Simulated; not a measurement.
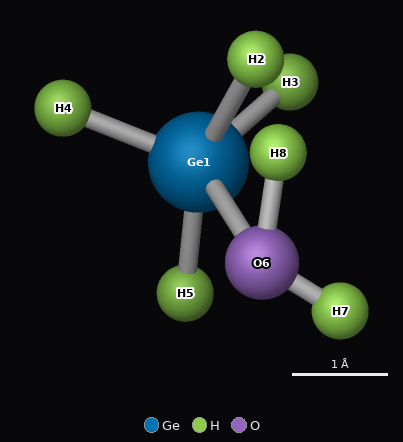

The starting structure (ball-and-stick view, seen at a tilt; atoms are numbered from 1 in the order of the input). Sticks mark near contacts.

**Molecular dynamics of GeH$_{6}$O (part 1 of 5)**

The run: molecular dynamics of GeH$_{6}$O. Method and program: RKS PBE/def2-SVP.

It belongs to a series of runs on one base structure; here: dynamics from the highest image of the converged band. Figures and captions count atoms from 1; the log counts them from 0 in places.

### Input
```yaml
crystal:
  periodic: [false, false, false]
  atoms:
    - { symbol: Ge, position_ang: [-0.203053, 0.050185, -0.194436] }
    - { symbol: H, position_ang: [-0.243503, 0.681843, 1.619026] }
    - { symbol: H, position_ang: [1.128832, -0.651211, 0.189307] }
    - { symbol: H, position_ang: [-0.074704, 1.50819, -0.695069] }
    - { symbol: H, position_ang: [-0.788473, -0.793971, -1.385514] }
    - { symbol: O, position_ang: [-1.95957, -0.324953, 0.809469] }
    - { symbol: H, position_ang: [-2.124846, -1.279532, 0.969702] }
    - { symbol: H, position_ang: [-1.200682, 0.179751, 1.574017] }
basis:
  gaussian: { orbitals: def2-SVP }
hamiltonian:
  xc: pbe
md:
  timestep: 0.5
  n_steps: 200
  ensemble: nve
  temperature: 300.0
  initial_velocities: maxwell_boltzmann
  seed: 3553
```

Hardware: 2 threads of Arm Neoverse V1, 24 GiB of memory available, shared host.

Launch command:
```bash
dft run input.yaml --threads 2 --pin off --max-ram 3072MiB --backend cpu --events-out ev --progress --plain --runs-dir out
```

### Log
```
Engine: dft, aarch64-unknown-linux-gnu
Functional definition: PBE
  parameter kappa = 0.804
  parameter beta = 0.06672455060314922
  exchange = pbe_x(kappa = kappa, mu = beta*pi^2/3)
  correlation = pbe_c(beta = beta)
842 factors; their error is unknown
mean field evaluation 1: about -58636.2208 eV, gradient 5.3e1 eV
mean field evaluation 2: about -58605.2843 eV, gradient 1.3e2 eV
mean field evaluation 4: about -58640.7928 eV, gradient 6.4e0 eV
mean field evaluation 8: about -58640.8013 eV, gradient 1.4e-1 eV
mean field evaluation 16: about -58640.8013 eV, gradient 1.5e-5 eV
mean field -58640.80133885 eV, -2155.0097010399 hartree, gradient 1.5e-5 eV, S^2 0.000000; 0 other end points of the search recorded, 0 dependent functions left out
the calculation of the forces begins
reference -58640.80137177 eV, -2155.0097022497 hartree; 23, 23 occupied and 53, 53 virtual orbitals, 842 factors
md step     0: t =     0.00 fs  T =   300.0 K  F+E_penalty+E_count = -58640.80133885 eV  E_kin = 0.232668 eV  conserved = -58640.56867085 eV  (25 SCF iters)
these checks for a lower state are left out or cut short: starts, cluster_reference, orbital_swaps, neighbouring_geometries, increment
842 factors; their error is unknown
mean field -58640.79897010 eV, -2155.0096139900 hartree, gradient 9.9e-6 eV, S^2 0.000000; 0 other end points of the search recorded, 0 dependent functions left out
the calculation of the forces begins
reference -58640.79900303 eV, -2155.0096152003 hartree; 23, 23 occupied and 53, 53 virtual orbitals, 842 factors
md step     1: t =     0.50 fs  T =   297.0 K  F+E_penalty+E_count = -58640.79897010 eV  E_kin = 0.230322 eV  conserved = -58640.56864784 eV  (28 SCF iters)
[... from here on the SCF iterations and repeated set-up lines of each step are left out, up to the last step ...]
md step     2: t =     1.00 fs  T =   288.8 K  F+E_penalty+E_count = -58640.79252439 eV  E_kin = 0.223951 eV  conserved = -58640.56857315 eV  (28 SCF iters)
md step     3: t =     1.50 fs  T =   276.9 K  F+E_penalty+E_count = -58640.78320791 eV  E_kin = 0.214736 eV  conserved = -58640.56847179 eV  (28 SCF iters)
md step     4: t =     2.00 fs  T =   263.4 K  F+E_penalty+E_count = -58640.77266765 eV  E_kin = 0.204300 eV  conserved = -58640.56836776 eV  (29 SCF iters)
md step     5: t =     2.50 fs  T =   250.5 K  F+E_penalty+E_count = -58640.76258242 eV  E_kin = 0.194299 eV  conserved = -58640.56828354 eV  (29 SCF iters)
md step     6: t =     3.00 fs  T =   239.9 K  F+E_penalty+E_count = -58640.75432103 eV  E_kin = 0.186091 eV  conserved = -58640.56823023 eV  (29 SCF iters)
md step     7: t =     3.50 fs  T =   232.8 K  F+E_penalty+E_count = -58640.74876381 eV  E_kin = 0.180556 eV  conserved = -58640.56820781 eV  (29 SCF iters)
md step     8: t =     4.00 fs  T =   229.6 K  F+E_penalty+E_count = -58640.74630321 eV  E_kin = 0.178097 eV  conserved = -58640.56820622 eV  (29 SCF iters)
md step     9: t =     4.50 fs  T =   230.5 K  F+E_penalty+E_count = -58640.74700611 eV  E_kin = 0.178797 eV  conserved = -58640.56820958 eV  (29 SCF iters)
md step    10: t =     5.00 fs  T =   235.5 K  F+E_penalty+E_count = -58640.75087029 eV  E_kin = 0.182667 eV  conserved = -58640.56820314 eV  (29 SCF iters)
md step    11: t =     5.50 fs  T =   244.8 K  F+E_penalty+E_count = -58640.75806007 eV  E_kin = 0.189877 eV  conserved = -58640.56818267 eV  (28 SCF iters)
md step    12: t =     6.00 fs  T =   258.9 K  F+E_penalty+E_count = -58640.76897792 eV  E_kin = 0.200816 eV  conserved = -58640.56816144 eV  (28 SCF iters)
md step    13: t =     6.50 fs  T =   278.4 K  F+E_penalty+E_count = -58640.78406782 eV  E_kin = 0.215899 eV  conserved = -58640.56816926 eV  (28 SCF iters)
md step    14: t =     7.00 fs  T =   303.2 K  F+E_penalty+E_count = -58640.80337821 eV  E_kin = 0.235140 eV  conserved = -58640.56823857 eV  (28 SCF iters)
md step    15: t =     7.50 fs  T =   332.3 K  F+E_penalty+E_count = -58640.82610157 eV  E_kin = 0.257721 eV  conserved = -58640.56838091 eV  (28 SCF iters)
md step    16: t =     8.00 fs  T =   363.4 K  F+E_penalty+E_count = -58640.85043376 eV  E_kin = 0.281869 eV  conserved = -58640.56856511 eV  (28 SCF iters)
md step    17: t =     8.50 fs  T =   393.7 K  F+E_penalty+E_count = -58640.87404689 eV  E_kin = 0.305325 eV  conserved = -58640.56872186 eV  (26 SCF iters)
md step    18: t =     9.00 fs  T =   420.9 K  F+E_penalty+E_count = -58640.89515613 eV  E_kin = 0.326395 eV  conserved = -58640.56876155 eV  (27 SCF iters)
md step    19: t =     9.50 fs  T =   445.1 K  F+E_penalty+E_count = -58640.91379895 eV  E_kin = 0.345169 eV  conserved = -58640.56862979 eV  (26 SCF iters)
md step    20: t =    10.00 fs  T =   469.6 K  F+E_penalty+E_count = -58640.93253724 eV  E_kin = 0.364174 eV  conserved = -58640.56836315 eV  (26 SCF iters)
md step    21: t =    10.50 fs  T =   499.9 K  F+E_penalty+E_count = -58640.95579026 eV  E_kin = 0.387687 eV  conserved = -58640.56810374 eV  (26 SCF iters)
md step    22: t =    11.00 fs  T =   541.1 K  F+E_penalty+E_count = -58640.98766704 eV  E_kin = 0.419641 eV  conserved = -58640.56802608 eV  (26 SCF iters)
md step    23: t =    11.50 fs  T =   594.7 K  F+E_penalty+E_count = -58641.02940104 eV  E_kin = 0.461188 eV  conserved = -58640.56821313 eV  (26 SCF iters)
md step    24: t =    12.00 fs  T =   657.1 K  F+E_penalty+E_count = -58641.07818050 eV  E_kin = 0.509592 eV  conserved = -58640.56858898 eV  (26 SCF iters)
md step    25: t =    12.50 fs  T =   721.2 K  F+E_penalty+E_count = -58641.12830585 eV  E_kin = 0.559327 eV  conserved = -58640.56897932 eV  (26 SCF iters)
md step    26: t =    13.00 fs  T =   779.5 K  F+E_penalty+E_count = -58641.17381787 eV  E_kin = 0.604587 eV  conserved = -58640.56923068 eV  (26 SCF iters)
md step    27: t =    13.50 fs  T =   827.3 K  F+E_penalty+E_count = -58641.21087110 eV  E_kin = 0.641590 eV  conserved = -58640.56928086 eV  (26 SCF iters)
md step    28: t =    14.00 fs  T =   863.4 K  F+E_penalty+E_count = -58641.23877417 eV  E_kin = 0.669624 eV  conserved = -58640.56915015 eV  (26 SCF iters)
md step    29: t =    14.50 fs  T =   890.7 K  F+E_penalty+E_count = -58641.25973033 eV  E_kin = 0.690824 eV  conserved = -58640.56890647 eV  (26 SCF iters)
md step    30: t =    15.00 fs  T =   914.4 K  F+E_penalty+E_count = -58641.27779496 eV  E_kin = 0.709162 eV  conserved = -58640.56863257 eV  (26 SCF iters)
md step    31: t =    15.50 fs  T =   940.1 K  F+E_penalty+E_count = -58641.29751044 eV  E_kin = 0.729094 eV  conserved = -58640.56841654 eV  (26 SCF iters)
md step    32: t =    16.00 fs  T =   972.4 K  F+E_penalty+E_count = -58641.32246642 eV  E_kin = 0.754130 eV  conserved = -58640.56833675 eV  (26 SCF iters)
md step    33: t =    16.50 fs  T =  1013.0 K  F+E_penalty+E_count = -58641.35405228 eV  E_kin = 0.785615 eV  conserved = -58640.56843758 eV  (26 SCF iters)
md step    34: t =    17.00 fs  T =  1060.0 K  F+E_penalty+E_count = -58641.39077910 eV  E_kin = 0.822074 eV  conserved = -58640.56870516 eV  (26 SCF iters)
md step    35: t =    17.50 fs  T =  1108.3 K  F+E_penalty+E_count = -58641.42856573 eV  E_kin = 0.859517 eV  conserved = -58640.56904907 eV  (23 SCF iters)
md step    36: t =    18.00 fs  T =  1151.3 K  F+E_penalty+E_count = -58641.46222704 eV  E_kin = 0.892920 eV  conserved = -58640.56930703 eV  (23 SCF iters)
md step    37: t =    18.50 fs  T =  1184.6 K  F+E_penalty+E_count = -58641.48799681 eV  E_kin = 0.918694 eV  conserved = -58640.56930294 eV  (23 SCF iters)
md step    38: t =    19.00 fs  T =  1208.4 K  F+E_penalty+E_count = -58641.50615158 eV  E_kin = 0.937186 eV  conserved = -58640.56896540 eV  (25 SCF iters)
md step    39: t =    19.50 fs  T =  1229.4 K  F+E_penalty+E_count = -58641.52191702 eV  E_kin = 0.953465 eV  conserved = -58640.56845179 eV  (24 SCF iters)
md step    40: t =    20.00 fs  T =  1256.9 K  F+E_penalty+E_count = -58641.54292648 eV  E_kin = 0.974800 eV  conserved = -58640.56812684 eV  (23 SCF iters)
md step    41: t =    20.50 fs  T =  1296.6 K  F+E_penalty+E_count = -58641.57385122 eV  E_kin = 1.005569 eV  conserved = -58640.56828248 eV  (24 SCF iters)
md step    42: t =    21.00 fs  T =  1345.3 K  F+E_penalty+E_count = -58641.61222540 eV  E_kin = 1.043370 eV  conserved = -58640.56885505 eV  (24 SCF iters)
md step    43: t =    21.50 fs  T =  1392.4 K  F+E_penalty+E_count = -58641.64939946 eV  E_kin = 1.079924 eV  conserved = -58640.56947583 eV  (24 SCF iters)
md step    44: t =    22.00 fs  T =  1426.2 K  F+E_penalty+E_count = -58641.67591701 eV  E_kin = 1.106124 eV  conserved = -58640.56979332 eV  (24 SCF iters)
md step    45: t =    22.50 fs  T =  1440.4 K  F+E_penalty+E_count = -58641.68679283 eV  E_kin = 1.117094 eV  conserved = -58640.56969838 eV  (24 SCF iters)
md step    46: t =    23.00 fs  T =  1436.4 K  F+E_penalty+E_count = -58641.68333738 eV  E_kin = 1.114037 eV  conserved = -58640.56930082 eV  (24 SCF iters)
md step    47: t =    23.50 fs  T =  1422.0 K  F+E_penalty+E_count = -58641.67164496 eV  E_kin = 1.102849 eV  conserved = -58640.56879586 eV  (24 SCF iters)
md step    48: t =    24.00 fs  T =  1407.1 K  F+E_penalty+E_count = -58641.65963258 eV  E_kin = 1.091276 eV  conserved = -58640.56835630 eV  (24 SCF iters)
md step    49: t =    24.50 fs  T =  1400.5 K  F+E_penalty+E_count = -58641.65424615 eV  E_kin = 1.086145 eV  conserved = -58640.56810089 eV  (24 SCF iters)
md step    50: t =    25.00 fs  T =  1407.3 K  F+E_penalty+E_count = -58641.65954124 eV  E_kin = 1.091463 eV  conserved = -58640.56807791 eV  (24 SCF iters)
md step    51: t =    25.50 fs  T =  1428.1 K  F+E_penalty+E_count = -58641.67586240 eV  E_kin = 1.107590 eV  conserved = -58640.56827223 eV  (24 SCF iters)
md step    52: t =    26.00 fs  T =  1458.9 K  F+E_penalty+E_count = -58641.70006408 eV  E_kin = 1.131450 eV  conserved = -58640.56861452 eV  (24 SCF iters)
md step    53: t =    26.50 fs  T =  1492.7 K  F+E_penalty+E_count = -58641.72663579 eV  E_kin = 1.157645 eV  conserved = -58640.56899110 eV  (24 SCF iters)
md step    54: t =    27.00 fs  T =  1521.9 K  F+E_penalty+E_count = -58641.74956963 eV  E_kin = 1.180318 eV  conserved = -58640.56925185 eV  (24 SCF iters)
md step    55: t =    27.50 fs  T =  1541.5 K  F+E_penalty+E_count = -58641.76475082 eV  E_kin = 1.195505 eV  conserved = -58640.56924565 eV  (24 SCF iters)
md step    56: t =    28.00 fs  T =  1551.6 K  F+E_penalty+E_count = -58641.77224858 eV  E_kin = 1.203340 eV  conserved = -58640.56890842 eV  (24 SCF iters)
md step    57: t =    28.50 fs  T =  1558.6 K  F+E_penalty+E_count = -58641.77715853 eV  E_kin = 1.208787 eV  conserved = -58640.56837161 eV  (24 SCF iters)
md step    58: t =    29.00 fs  T =  1572.4 K  F+E_penalty+E_count = -58641.78747077 eV  E_kin = 1.219499 eV  conserved = -58640.56797148 eV  (24 SCF iters)
md step    59: t =    29.50 fs  T =  1600.2 K  F+E_penalty+E_count = -58641.80908584 eV  E_kin = 1.241058 eV  conserved = -58640.56802737 eV  (24 SCF iters)
md step    60: t =    30.00 fs  T =  1640.9 K  F+E_penalty+E_count = -58641.84119487 eV  E_kin = 1.272637 eV  conserved = -58640.56855781 eV  (24 SCF iters)
md step    61: t =    30.50 fs  T =  1685.0 K  F+E_penalty+E_count = -58641.87604575 eV  E_kin = 1.306802 eV  conserved = -58640.56924370 eV  (24 SCF iters)
md step    62: t =    31.00 fs  T =  1719.9 K  F+E_penalty+E_count = -58641.90358533 eV  E_kin = 1.333891 eV  conserved = -58640.56969383 eV  (24 SCF iters)
md step    63: t =    31.50 fs  T =  1737.5 K  F+E_penalty+E_count = -58641.91725413 eV  E_kin = 1.347545 eV  conserved = -58640.56970961 eV  (24 SCF iters)
md step    64: t =    32.00 fs  T =  1737.7 K  F+E_penalty+E_count = -58641.91705875 eV  E_kin = 1.347721 eV  conserved = -58640.56933752 eV  (24 SCF iters)
md step    65: t =    32.50 fs  T =  1728.1 K  F+E_penalty+E_count = -58641.90898218 eV  E_kin = 1.340213 eV  conserved = -58640.56876933 eV  (24 SCF iters)
md step    66: t =    33.00 fs  T =  1719.9 K  F+E_penalty+E_count = -58641.90208191 eV  E_kin = 1.333855 eV  conserved = -58640.56822687 eV  (24 SCF iters)
md step    67: t =    33.50 fs  T =  1724.1 K  F+E_penalty+E_count = -58641.90501073 eV  E_kin = 1.337121 eV  conserved = -58640.56788979 eV  (24 SCF iters)
md step    68: t =    34.00 fs  T =  1747.5 K  F+E_penalty+E_count = -58641.92316584 eV  E_kin = 1.355310 eV  conserved = -58640.56785580 eV  (24 SCF iters)
md step    69: t =    34.50 fs  T =  1791.0 K  F+E_penalty+E_count = -58641.95712821 eV  E_kin = 1.389001 eV  conserved = -58640.56812693 eV  (24 SCF iters)
md step    70: t =    35.00 fs  T =  1849.0 K  F+E_penalty+E_count = -58642.00261109 eV  E_kin = 1.433990 eV  conserved = -58640.56862118 eV  (24 SCF iters)
md step    71: t =    35.50 fs  T =  1911.6 K  F+E_penalty+E_count = -58642.05177253 eV  E_kin = 1.482582 eV  conserved = -58640.56919036 eV  (24 SCF iters)
md step    72: t =    36.00 fs  T =  1967.5 K  F+E_penalty+E_count = -58642.09557881 eV  E_kin = 1.525933 eV  conserved = -58640.56964609 eV  (24 SCF iters)
md step    73: t =    36.50 fs  T =  2007.6 K  F+E_penalty+E_count = -58642.12680306 eV  E_kin = 1.557008 eV  conserved = -58640.56979519 eV  (24 SCF iters)
md step    74: t =    37.00 fs  T =  2028.8 K  F+E_penalty+E_count = -58642.14298062 eV  E_kin = 1.573452 eV  conserved = -58640.56952899 eV  (24 SCF iters)
md step    75: t =    37.50 fs  T =  2035.9 K  F+E_penalty+E_count = -58642.14793690 eV  E_kin = 1.578990 eV  conserved = -58640.56894674 eV  (25 SCF iters)
md step    76: t =    38.00 fs  T =  2039.5 K  F+E_penalty+E_count = -58642.15014161 eV  E_kin = 1.581752 eV  conserved = -58640.56839006 eV  (26 SCF iters)
md step    77: t =    38.50 fs  T =  2049.3 K  F+E_penalty+E_count = -58642.15761513 eV  E_kin = 1.589377 eV  conserved = -58640.56823830 eV  (26 SCF iters)
md step    78: t =    39.00 fs  T =  2068.0 K  F+E_penalty+E_count = -58642.17246026 eV  E_kin = 1.603881 eV  conserved = -58640.56857959 eV  (26 SCF iters)
md step    79: t =    39.50 fs  T =  2089.5 K  F+E_penalty+E_count = -58642.18963506 eV  E_kin = 1.620511 eV  conserved = -58640.56912428 eV  (25 SCF iters)
md step    80: t =    40.00 fs  T =  2103.9 K  F+E_penalty+E_count = -58642.20114292 eV  E_kin = 1.631670 eV  conserved = -58640.56947302 eV  (26 SCF iters)
md step    81: t =    40.50 fs  T =  2104.8 K  F+E_penalty+E_count = -58642.20185884 eV  E_kin = 1.632426 eV  conserved = -58640.56943325 eV  (26 SCF iters)
md step    82: t =    41.00 fs  T =  2093.2 K  F+E_penalty+E_count = -58642.19250282 eV  E_kin = 1.623424 eV  conserved = -58640.56907903 eV  (26 SCF iters)
md step    83: t =    41.50 fs  T =  2075.9 K  F+E_penalty+E_count = -58642.17864539 eV  E_kin = 1.610022 eV  conserved = -58640.56862383 eV  (26 SCF iters)
md step    84: t =    42.00 fs  T =  2062.0 K  F+E_penalty+E_count = -58642.16750553 eV  E_kin = 1.599237 eV  conserved = -58640.56826874 eV  (26 SCF iters)
md step    85: t =    42.50 fs  T =  2058.8 K  F+E_penalty+E_count = -58642.16481084 eV  E_kin = 1.596689 eV  conserved = -58640.56812163 eV  (26 SCF iters)
md step    86: t =    43.00 fs  T =  2069.2 K  F+E_penalty+E_count = -58642.17301390 eV  E_kin = 1.604819 eV  conserved = -58640.56819470 eV  (26 SCF iters)
md step    87: t =    43.50 fs  T =  2092.1 K  F+E_penalty+E_count = -58642.19100204 eV  E_kin = 1.622560 eV  conserved = -58640.56844242 eV  (24 SCF iters)
md step    88: t =    44.00 fs  T =  2122.3 K  F+E_penalty+E_count = -58642.21477506 eV  E_kin = 1.645977 eV  conserved = -58640.56879785 eV  (24 SCF iters)
md step    89: t =    44.50 fs  T =  2152.5 K  F+E_penalty+E_count = -58642.23854719 eV  E_kin = 1.669365 eV  conserved = -58640.56918171 eV  (24 SCF iters)
md step    90: t =    45.00 fs  T =  2174.7 K  F+E_penalty+E_count = -58642.25611274 eV  E_kin = 1.686627 eV  conserved = -58640.56948543 eV  (23 SCF iters)
md step    91: t =    45.50 fs  T =  2183.0 K  F+E_penalty+E_count = -58642.26261376 eV  E_kin = 1.693032 eV  conserved = -58640.56958149 eV  (23 SCF iters)
md step    92: t =    46.00 fs  T =  2175.4 K  F+E_penalty+E_count = -58642.25651931 eV  E_kin = 1.687137 eV  conserved = -58640.56938279 eV  (23 SCF iters)
md step    93: t =    46.50 fs  T =  2155.7 K  F+E_penalty+E_count = -58642.24083017 eV  E_kin = 1.671878 eV  conserved = -58640.56895255 eV  (23 SCF iters)
md step    94: t =    47.00 fs  T =  2132.0 K  F+E_penalty+E_count = -58642.22200590 eV  E_kin = 1.653471 eV  conserved = -58640.56853510 eV  (23 SCF iters)
md step    95: t =    47.50 fs  T =  2111.9 K  F+E_penalty+E_count = -58642.20631423 eV  E_kin = 1.637914 eV  conserved = -58640.56840025 eV  (23 SCF iters)
md step    96: t =    48.00 fs  T =  2098.3 K  F+E_penalty+E_count = -58642.19593674 eV  E_kin = 1.627340 eV  conserved = -58640.56859624 eV  (24 SCF iters)
md step    97: t =    48.50 fs  T =  2088.0 K  F+E_penalty+E_count = -58642.18826769 eV  E_kin = 1.619368 eV  conserved = -58640.56889942 eV  (24 SCF iters)
md step    98: t =    49.00 fs  T =  2076.0 K  F+E_penalty+E_count = -58642.17909620 eV  E_kin = 1.610064 eV  conserved = -58640.56903243 eV  (24 SCF iters)
md step    99: t =    49.50 fs  T =  2060.1 K  F+E_penalty+E_count = -58642.16663865 eV  E_kin = 1.597743 eV  conserved = -58640.56889547 eV  (24 SCF iters)
md step   100: t =    50.00 fs  T =  2043.0 K  F+E_penalty+E_count = -58642.15308660 eV  E_kin = 1.584491 eV  conserved = -58640.56859606 eV  (26 SCF iters)
md step   101: t =    50.50 fs  T =  2030.5 K  F+E_penalty+E_count = -58642.14310413 eV  E_kin = 1.574783 eV  conserved = -58640.56832108 eV  (24 SCF iters)
md step   102: t =    51.00 fs  T =  2028.0 K  F+E_penalty+E_count = -58642.14104299 eV  E_kin = 1.572839 eV  conserved = -58640.56820401 eV  (24 SCF iters)
md step   103: t =    51.50 fs  T =  2038.0 K  F+E_penalty+E_count = -58642.14884962 eV  E_kin = 1.580575 eV  conserved = -58640.56827498 eV  (24 SCF iters)
md step   104: t =    52.00 fs  T =  2059.2 K  F+E_penalty+E_count = -58642.16549897 eV  E_kin = 1.597012 eV  conserved = -58640.56848739 eV  (24 SCF iters)
md step   105: t =    52.50 fs  T =  2087.3 K  F+E_penalty+E_count = -58642.18763097 eV  E_kin = 1.618861 eV  conserved = -58640.56877016 eV  (24 SCF iters)
md step   106: t =    53.00 fs  T =  2116.6 K  F+E_penalty+E_count = -58642.21061943 eV  E_kin = 1.641553 eV  conserved = -58640.56906638 eV  (25 SCF iters)
md step   107: t =    53.50 fs  T =  2140.7 K  F+E_penalty+E_count = -58642.22955292 eV  E_kin = 1.660231 eV  conserved = -58640.56932183 eV  (24 SCF iters)
md step   108: t =    54.00 fs  T =  2154.2 K  F+E_penalty+E_count = -58642.24020043 eV  E_kin = 1.670739 eV  conserved = -58640.56946118 eV  (24 SCF iters)
md step   109: t =    54.50 fs  T =  2154.4 K  F+E_penalty+E_count = -58642.24027170 eV  E_kin = 1.670887 eV  conserved = -58640.56938435 eV  (23 SCF iters)
md step   110: t =    55.00 fs  T =  2142.8 K  F+E_penalty+E_count = -58642.23091914 eV  E_kin = 1.661886 eV  conserved = -58640.56903286 eV  (26 SCF iters)
md step   111: t =    55.50 fs  T =  2126.2 K  F+E_penalty+E_count = -58642.21747697 eV  E_kin = 1.648980 eV  conserved = -58640.56849689 eV  (25 SCF iters)
md step   112: t =    56.00 fs  T =  2114.4 K  F+E_penalty+E_count = -58642.20789607 eV  E_kin = 1.639836 eV  conserved = -58640.56806026 eV  (25 SCF iters)
```

Timing: the PBE/def2-SVP dynamics run behind this (8 atoms in its input) needed 2.7 min (wall time) on 2 threads of Arm Neoverse V1. The machine was shared, so the time is rough. The program was a development build.
